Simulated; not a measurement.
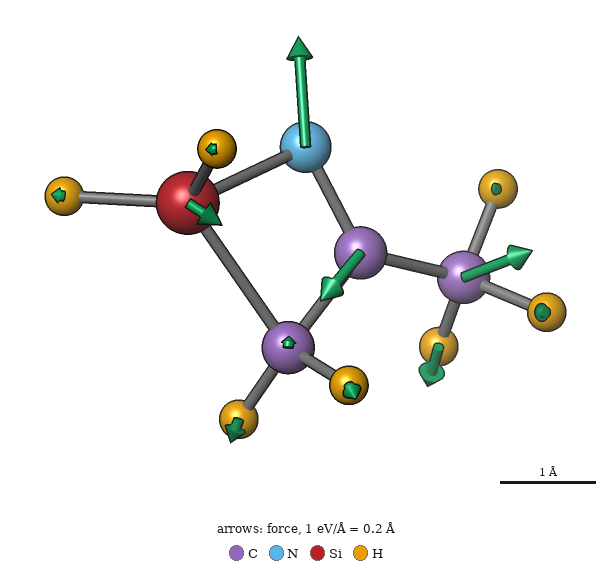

Starting geometry of C$_{3}$H$_{7}$NSi with the computed forces as green arrows. A ball-and-stick model, seen from a free direction.

The run was meant to prepare an end point of a later path (hydrogen shift) calculation, from a guessed geometry; whether the relaxed structure still is that end point isn't judged here.

These are results of RKS LDA/STO-3G, not measurements.

The input:
```yaml
crystal:
  periodic: [false, false, false]
  atoms:
    - { symbol: C, position_ang: [-1.5776, -0.5729, 0.8464] }
    - { symbol: C, position_ang: [-0.3122, -0.0514, 0.3605] }
    - { symbol: "N", position_ang: [0.5767, 0.5548, 1.0423] }
    - { symbol: Si, position_ang: [1.8039, 0.7325, -0.2646] }
    - { symbol: C, position_ang: [0.306, -0.143, -1.063] }
    - { symbol: H, position_ang: [-1.7517, -0.2918, 1.8962] }
    - { symbol: H, position_ang: [-2.389, -0.0293, 0.2694] }
    - { symbol: H, position_ang: [-1.656, -1.5901, 0.6707] }
    - { symbol: H, position_ang: [2.9415, -0.0859, 0.0161] }
    - { symbol: H, position_ang: [1.9088, 2.1506, -0.5912] }
    - { symbol: H, position_ang: [-0.2636, 0.4232, -1.7791] }
    - { symbol: H, position_ang: [0.4902, -1.1517, -1.3697] }
basis:
  gaussian: { orbitals: STO-3G }
hamiltonian:
  xc: lda
relax:
  f_tol: 0.02
  max_steps: 50
```

Command:
```bash
dft run input.yaml --threads 1 --pin off --max-ram 2048MiB --backend cpu --events-out ev --progress --plain --runs-dir out
```

Question: What follows when this structure is relaxed?

Answer: It isn't relaxed: the largest force vector, on N3, is 6.03 eV/Å. The final displacements follow the starting forces only in part (cosine between the two patterns 0.53). Over 6 geometry steps the energy falls by 0.810 eV. Largest force component: 5.4 eV/Å at the start, 0.0014 eV/Å at the end. The atom that moves furthest after the best rigid fit is N3 (0.17 Å). Largest moves by element: N 0.17 Å, H 0.16 Å, C 0.06 Å, Si 0.06 Å. Near-neighbour distances that change, for instance: C1–H8 1.035 → 1.104 Å, C2–N3 1.274 → 1.339 Å, C1–C2 1.452 → 1.516 Å, N3–Si4 1.802 → 1.862 Å. Among the angles between lasting bonds that change: H9–Si4–H10 122.9° → 110.2°, C2–N3–Si4 97.7° → 88.1°, N3–Si4–H10 107.9° → 115.1°. The run took 13 s on 1 thread of AMD EPYC 7B13 (Zen 3), with other jobs on the host, peak memory 0.14 GiB.

Limits of the set-up: STO-3G is a minimal basis, so the numbers are rough.
